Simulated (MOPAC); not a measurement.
Frequency calculation, with input and output: CH₅BOS (part 1 of 3)

The run: frequency calculation of CH₅BOS. Method and program: PM6-D3H4, closed shell, dispersion D3H4 (MOPAC 23.2.5).

The geometry was optimised with PM6-D3H4.

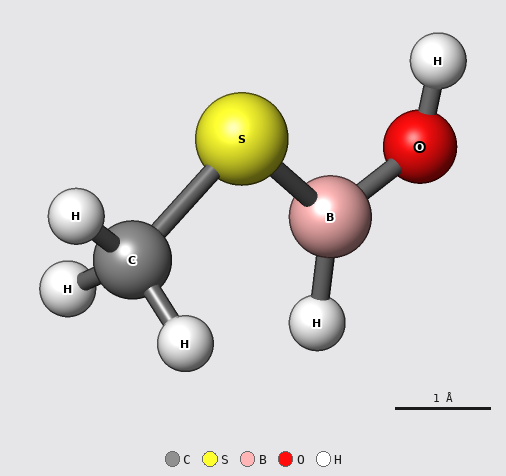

The structure as given in the input (ball-and-stick view, seen at a tilt). Bond lengths as drawn: B–H 1.18 Å, B–O 1.35 Å, B–S 1.80 Å, C–H 1.11 to 1.12 Å, C–S 1.81 Å and H–O 0.95 Å.

Input file (mol.mop):
```
pm6-d3h4 thermo precise force aux(precision=6) t=10m threads=1
job CH5BOS
CSBO
C     -0.296565 +1     1.140796 +1    -1.089889 +1
S      0.738625 +1     0.562411 +1     0.277301 +1
B     -0.005621 +1    -1.012501 +1     0.744433 +1
O      0.583185 +1    -1.676174 +1     1.759835 +1
H     -0.248587 +1     0.426293 +1    -1.939934 +1
H     -1.347858 +1     1.269147 +1    -0.752829 +1
H      0.118846 +1     2.126461 +1    -1.404769 +1
H     -0.953727 +1    -1.513261 +1     0.248142 +1
H      1.346997 +1    -1.363211 +1     2.225512 +1
```

Launch command:
```bash
mopac mol.mop
```

Log:
```
MOPAC v23.2.5
PM6-D3H4 CALCULATION RESULTS

 *  PM6-D3H4   - CORRECT DISPERSION AND HYDROGEN BOND TERMS USING THE D3H4 METHOD
 *  PRECISE    - TIGHTER CRITERIA TO BE USED
 *  FORCE      - FORCE CALCULATION SPECIFIED
 *  THREADS=1  - MULTI-THREADING NOT USED
 *  AUX        - OUTPUT AUXILIARY INFORMATION
 *  THERMO     - THERMODYNAMIC QUANTITIES TO BE CALCULATED
pm6-d3h4 thermo precise force aux(precision=6) t=10m threads=1
 job CH5BOS
 CSBO
   ATOM   CHEMICAL          X               Y               Z
  NUMBER   SYMBOL      (ANGSTROMS)     (ANGSTROMS)     (ANGSTROMS)

     1       C         -0.29656500  *   1.14079600  *  -1.08988900  *
     2       S          0.73862500  *   0.56241100  *   0.27730100  *
     3       B         -0.00562100  *  -1.01250100  *   0.74443300  *
     4       O          0.58318500  *  -1.67617400  *   1.75983500  *
     5       H         -0.24858700  *   0.42629300  *  -1.93993400  *
     6       H         -1.34785800  *   1.26914700  *  -0.75282900  *
     7       H          0.11884600  *   2.12646100  *  -1.40476900  *
     8       H         -0.95372700  *  -1.51326100  *   0.24814200  *
     9       H          1.34699700  *  -1.36321100  *   2.22551200  *

          CARTESIAN COORDINATES

    NO.       ATOM           X           Y           Z

     1         C         -0.2966      1.1408     -1.0899
     2         S          0.7386      0.5624      0.2773
     3         B         -0.0056     -1.0125      0.7444
     4         O          0.5832     -1.6762      1.7598
     5         H         -0.2486      0.4263     -1.9399
     6         H         -1.3479      1.2691     -0.7528
     7         H          0.1188      2.1265     -1.4048
     8         H         -0.9537     -1.5133      0.2481
     9         H          1.3470     -1.3632      2.2255

           Empirical Formula: C H5 O S B  =     9 atoms

      MOLECULAR POINT GROUP   :   Cs

      RHF CALCULATION, NO. OF DOUBLY OCCUPIED LEVELS = 12

          HEAT OF FORMATION =     -84.995503 KCALS/MOLE

          CARTESIAN COORDINATE DERIVATIVES

   NUMBER  ATOM         X            Y            Z

     1       C     -0.000718    -0.000925     0.005795
     2       S     -0.000280     0.014473    -0.002617
     3       B     -0.024720    -0.011089    -0.005941
     4       O     -0.000694     0.037996     0.021064
     5       H      0.016087    -0.012289    -0.000584
     6       H      0.002434    -0.001459     0.008923
     7       H     -0.025260     0.001461    -0.005147
     8       H      0.014469    -0.012175    -0.017764
     9       H      0.018682    -0.015994    -0.003730

 DIPOLE           X         Y         Z       TOTAL
 POINT-CHG.    -1.159     0.547    -0.000     1.282
 HYBRID         0.194    -0.767     0.002     0.791
 SUM           -0.965    -0.220     0.002     0.990

          GRADIENT NORM =   0.07325

          MOLECULAR WEIGHT =   75.92

          ROTATIONAL CONSTANTS IN CM(-1)

          A =    0.66443306   B =    0.10672861   C =    0.09367147

           PRINCIPAL MOMENTS OF INERTIA IN UNITS OF 10**(-40)*GRAM-CM**2

          A =       42.1303   B =      262.2797   C =      298.8397

          ORIENTATION OF MOLECULE IN FORCE CALCULATION

    NO.       ATOM         X         Y         Z

     1          C      -1.8943   -0.7334   -0.0009
     2          S      -0.0845   -0.7334   -0.0009
     3          B       0.3460    1.0180   -0.0009
     4          O       1.6620    1.3119    0.0031
     5          H      -2.2806   -0.2430    0.9187
     6          H      -2.2820   -0.2168   -0.9054
     7          H      -2.2095   -1.8028   -0.0162
     8          H      -0.4112    1.9249   -0.0043
     9          H       2.3507    0.6608    0.0058

    FIRST DERIVATIVES WILL BE USED IN THE CALCULATION OF SECOND DERIVATIVES

          ESTIMATED TIME TO COMPLETE CALCULATION =        0.84 SECONDS

    FOR POINT-GROUP Cs   THERE ARE   2 UNIQUE SYMMETRY FUNCTIONS.

 STEP:   1 TIME =     0.01 SECS, INTEGRAL =      0.01 TIME LEFT:    599.98
 STEP:   2 TIME =     0.01 SECS, INTEGRAL =      0.02 TIME LEFT:    599.97
 STEP:   3 TIME =     0.01 SECS, INTEGRAL =      0.04 TIME LEFT:    599.96
 STEP:   4 TIME =     0.01 SECS, INTEGRAL =      0.04 TIME LEFT:    599.95
 STEP:   5 TIME =     0.01 SECS, INTEGRAL =      0.05 TIME LEFT:    599.94
 STEP:   6 TIME =     0.02 SECS, INTEGRAL =      0.07 TIME LEFT:    599.92
 STEP:   7 TIME =     0.01 SECS, INTEGRAL =      0.08 TIME LEFT:    599.91
 STEP:   8 TIME =     0.01 SECS, INTEGRAL =      0.09 TIME LEFT:    599.90
 STEP:   9 TIME =     0.02 SECS, INTEGRAL =      0.11 TIME LEFT:    599.89
 STEP:  10 TIME =     0.01 SECS, INTEGRAL =      0.12 TIME LEFT:    599.88
 STEP:  11 TIME =     0.01 SECS, INTEGRAL =      0.12 TIME LEFT:    599.87
 STEP:  12 TIME =     0.01 SECS, INTEGRAL =      0.14 TIME LEFT:    599.86
 STEP:  13 TIME =     0.01 SECS, INTEGRAL =      0.15 TIME LEFT:    599.84
 STEP:  14 TIME =     0.01 SECS, INTEGRAL =      0.16 TIME LEFT:    599.83
 STEP:  15 TIME =     0.01 SECS, INTEGRAL =      0.17 TIME LEFT:    599.82
 STEP:  16                       INTEGRAL =      0.17 TIME LEFT:    599.82
 STEP:  17                       INTEGRAL =      0.17 TIME LEFT:    599.82
 STEP:  18                       INTEGRAL =      0.17 TIME LEFT:    599.82
 STEP:  19 TIME =     0.01 SECS, INTEGRAL =      0.18 TIME LEFT:    599.81
 STEP:  20 TIME =     0.01 SECS, INTEGRAL =      0.19 TIME LEFT:    599.80
 STEP:  21 TIME =     0.01 SECS, INTEGRAL =      0.20 TIME LEFT:    599.80
 STEP:  22 TIME =     0.01 SECS, INTEGRAL =      0.20 TIME LEFT:    599.79
 STEP:  23 TIME =     0.01 SECS, INTEGRAL =      0.21 TIME LEFT:    599.78
 STEP:  24 TIME =     0.01 SECS, INTEGRAL =      0.23 TIME LEFT:    599.77
 STEP:  25 TIME =     0.01 SECS, INTEGRAL =      0.24 TIME LEFT:    599.75
 STEP:  26 TIME =     0.01 SECS, INTEGRAL =      0.25 TIME LEFT:    599.74
 STEP:  27 TIME =     0.01 SECS, INTEGRAL =      0.26 TIME LEFT:    599.73

(To convert to Hartree/Bohr^2, multiply by (10^(-21) x N x a0^2)/(4.184 x 627.51) =  0.0642)

           FORCE MATRIX IN MILLIDYNES/ANGSTROM

                  C  1       S  2       B  3       O  4       H  5       H  6
 ------------------------------------------------------------------------------
     C    1   9.450714
     S    2   2.328724   5.629334
     B    3   0.256753   2.744083  10.589980
     O    4   0.123143   0.621459   5.584539   8.012962
     H    5   3.401236   0.578033   0.042024   0.025296   4.232518
     H    6   3.400990   0.578644   0.042398   0.025731   0.563673   4.232518
     H    7   3.377363   0.539943   0.063702   0.017217   0.564659   0.564632
     H    8   0.030478   0.350480   4.292784   0.423933   0.006194   0.006463
     H    9   0.037588   0.065725   0.847751   2.768658   0.006785   0.006840

                  H  7       H  8       H  9
 ------------------------------------------
     H    7   4.214081
     H    8   0.005476   4.669429
     H    9   0.006105   0.122217   3.368387

          HEAT OF FORMATION =     -84.995503 KCALS/MOLE

          ZERO POINT ENERGY      37.233 KCAL/MOL

           NORMAL COORDINATE ANALYSIS (Total motion = 1 Angstrom)

   Root No.       1         2         3         4         5         6         7         8

                 1 A"      2 A"      1 A'      2 A'      3 A"      3 A'      4 A'      4 A"

                  98.7     126.6     167.7     341.4     576.8     713.7     763.0     796.4

           1   -0.0001    0.0000    0.0145   -0.0644    0.0000   -0.0683    0.1753   -0.0000
           2    0.0000    0.0000    0.1020   -0.0458   -0.0000   -0.0151    0.0078   -0.0000
           3    0.0484   -0.0216    0.0000   -0.0000   -0.0005   -0.0001    0.0001    0.0022
           4    0.0000    0.0000    0.0192   -0.0518    0.0000    0.0220   -0.0816   -0.0000
           5    0.0000   -0.0000   -0.0619   -0.0243    0.0000   -0.0487   -0.0221   -0.0000
           6   -0.0332    0.0005   -0.0001   -0.0001   -0.0129    0.0001   -0.0000    0.0064
           7    0.0001   -0.0001   -0.0129    0.1048   -0.0001   -0.0196   -0.0113    0.0001
           8    0.0000   -0.0000   -0.0514   -0.0413   -0.0000    0.1205    0.0246    0.0000
           9   -0.0489    0.0596    0.0001    0.0002    0.1080   -0.0000   -0.0001   -0.0906
          10   -0.0000    0.0000   -0.0396    0.0777    0.0001    0.0439    0.0301    0.0000
          11   -0.0000    0.0000    0.0545    0.1139    0.0000    0.0345    0.0383    0.0000
          12    0.0507   -0.0232    0.0001    0.0001   -0.0760    0.0000    0.0001   -0.0057
          13    0.0363   -0.0255    0.0648   -0.0797   -0.0008    0.0088    0.1018   -0.0168
          14    0.1525    0.1761    0.1409   -0.0605    0.0016    0.0314   -0.0131   -0.0006
          15   -0.0189   -0.1286    0.0014   -0.0006   -0.0027    0.0031   -0.0025   -0.0054
          16   -0.0362    0.0258    0.0647   -0.0798    0.0008    0.0089    0.1020    0.0168
          17   -0.1525   -0.1760    0.1413   -0.0603   -0.0016    0.0313   -0.0133    0.0006
          18   -0.0191   -0.1286   -0.0010    0.0007   -0.0027   -0.0033    0.0023   -0.0054
          19   -0.0003   -0.0002   -0.0953   -0.0179   -0.0000   -0.1621    0.1307    0.0000
          20   -0.0000   -0.0000    0.1357   -0.0609   -0.0000    0.0241   -0.0002   -0.0000
          21    0.2405    0.1780   -0.0003   -0.0001    0.0025   -0.0002    0.0001   -0.0085
          22    0.0001   -0.0002   -0.0685    0.0745    0.0002   -0.0324   -0.0200   -0.0006
          23    0.0000   -0.0000   -0.0952   -0.0614    0.0000    0.1042    0.0175   -0.0001
          24   -0.1329    0.1636    0.0002    0.0003   -0.1624   -0.0002   -0.0002    0.5503
          25   -0.0001    0.0001    0.0169    0.1582   -0.0006   -0.1963   -0.1650   -0.0003
          26   -0.0000    0.0000    0.1170    0.1977   -0.0001   -0.3021   -0.2521   -0.0000
          27    0.1295   -0.1143    0.0000    0.0001    0.6312   -0.0002   -0.0001    0.3009

   Root No.       9        10        11        12        13        14        15        16

                 5 A'      5 A"      6 A'      7 A'      8 A'      9 A'      6 A"     10 A'

                 817.1     905.3     932.6    1005.9    1317.8    1332.6    1335.8    1339.7

           1    0.0238   -0.0000   -0.0104   -0.0097   -0.0333    0.0238    0.0001   -0.0357
           2   -0.0125   -0.0001    0.0591    0.0036    0.0015   -0.0427   -0.0001   -0.0214
           3   -0.0000    0.0652    0.0002    0.0001    0.0001    0.0001   -0.0456   -0.0000
           4   -0.0136    0.0001    0.0048    0.0107   -0.0055    0.0013    0.0000   -0.0043
           5   -0.0259    0.0000   -0.0243    0.0050   -0.0010   -0.0009   -0.0000    0.0002
           6    0.0000   -0.0135   -0.0001   -0.0000   -0.0001   -0.0000   -0.0004   -0.0001
           7    0.0029   -0.0001   -0.0025   -0.0247    0.1143    0.0485    0.0000   -0.0549
           8    0.0769   -0.0000    0.0332   -0.0851    0.0223    0.0119    0.0000   -0.0110
           9   -0.0000   -0.0011    0.0001   -0.0000    0.0002    0.0001   -0.0007    0.0000
          10   -0.0182   -0.0001   -0.0017   -0.0171   -0.0704   -0.0291   -0.0001    0.0334
          11   -0.0268    0.0001   -0.0057    0.0347   -0.0033   -0.0021    0.0000    0.0018
          12   -0.0000    0.0015   -0.0001   -0.0000   -0.0001   -0.0001    0.0001    0.0001
          13    0.0589   -0.3725   -0.1879   -0.0242    0.1853   -0.1811   -0.1193    0.1648
          14    0.0198   -0.0187   -0.0916    0.0013    0.0059    0.2571   -0.2212    0.1786
          15    0.0011   -0.1083   -0.0067   -0.0050    0.0747   -0.2218    0.0640   -0.0286
          16    0.0591    0.3729   -0.1880   -0.0243    0.1853   -0.1817    0.1190    0.1647
          17    0.0197    0.0185   -0.0914    0.0014    0.0061    0.2568    0.2214    0.1788
          18   -0.0012   -0.1075    0.0069    0.0052   -0.0739    0.2217    0.0646    0.0292
          19   -0.0757    0.0000    0.3810    0.0235    0.1583    0.0138   -0.0004    0.2635
          20    0.0191   -0.0001   -0.0803   -0.0059   -0.0493   -0.0117   -0.0001   -0.0828
          21   -0.0001   -0.1107    0.0004    0.0001    0.0001   -0.0002    0.4326    0.0002
          22    0.1905   -0.0001    0.0082    0.4603    0.0468    0.0113   -0.0000   -0.0231
          23    0.2364   -0.0001    0.0418    0.3314   -0.0423   -0.0230   -0.0000    0.0202
          24    0.0001   -0.0210    0.0003    0.0007    0.0003    0.0000    0.0010    0.0002
          25    0.1755   -0.0000    0.0102   -0.1248   -0.1125   -0.0449   -0.0001    0.0536
          26    0.2776    0.0001    0.0236   -0.1682   -0.0928   -0.0351    0.0000    0.0423
          27    0.0003   -0.0101   -0.0003   -0.0003   -0.0003   -0.0001    0.0007    0.0000

   Root No.      17        18        19        20        21

                11 A'     12 A'      7 A"     13 A'     14 A'

                2425.6    2652.1    2653.8    2831.4    2910.4

           1    0.0003    0.0023    0.0001   -0.0193   -0.0002
           2    0.0005   -0.0490   -0.0001   -0.0012   -0.0003
           3   -0.0001    0.0001   -0.0548   -0.0002   -0.0001
           4    0.0001   -0.0002    0.0000   -0.0016    0.0002
           5   -0.0001   -0.0007   -0.0000   -0.0000    0.0000
           6    0.0000   -0.0000   -0.0005    0.0003    0.0001
           7   -0.0051    0.0002   -0.0000   -0.0003    0.0557
           8    0.0078    0.0003    0.0000   -0.0004   -0.0610
           9   -0.0001    0.0000   -0.0000   -0.0003   -0.0000
          10   -0.0420    0.0001   -0.0000    0.0002   -0.0001
          11    0.0245   -0.0001    0.0000    0.0001   -0.0017
          12   -0.0000   -0.0000   -0.0001   -0.0001   -0.0000
          13   -0.0013   -0.0846   -0.1655    0.1003   -0.0001
          14   -0.0014    0.0764    0.2188   -0.1479   -0.0006
          15   -0.0015    0.2086    0.3576   -0.2717   -0.0006
          16   -0.0012   -0.0846    0.1646    0.1002   -0.0000
          17   -0.0015    0.0770   -0.2188   -0.1488   -0.0007
          18    0.0013   -0.2091    0.3575    0.2709    0.0004
          19    0.0022    0.1454    0.0003    0.0811   -0.0006
          20    0.0036    0.4493    0.0005    0.3140    0.0011
          21    0.0000    0.0003   -0.0423    0.0003    0.0000
          22   -0.0324    0.0002   -0.0000    0.0009   -0.5760
          23    0.0177   -0.0002   -0.0000   -0.0006    0.6746
          24   -0.0002    0.0002   -0.0007   -0.0009   -0.0006
          25    0.7473   -0.0008   -0.0000   -0.0023   -0.0236
          26   -0.4934    0.0007    0.0000    0.0007    0.0086
          27    0.0008   -0.0001    0.0004    0.0003    0.0001

           MASS-WEIGHTED COORDINATE ANALYSIS (NORMAL COORDINATES)

   Root No.       1         2         3         4         5         6         7         8
```

The MOPAC run behind this (9 atoms in its input) took 0.32 s on one thread of Arm Neoverse V2. The host was shared, so the time is rough.
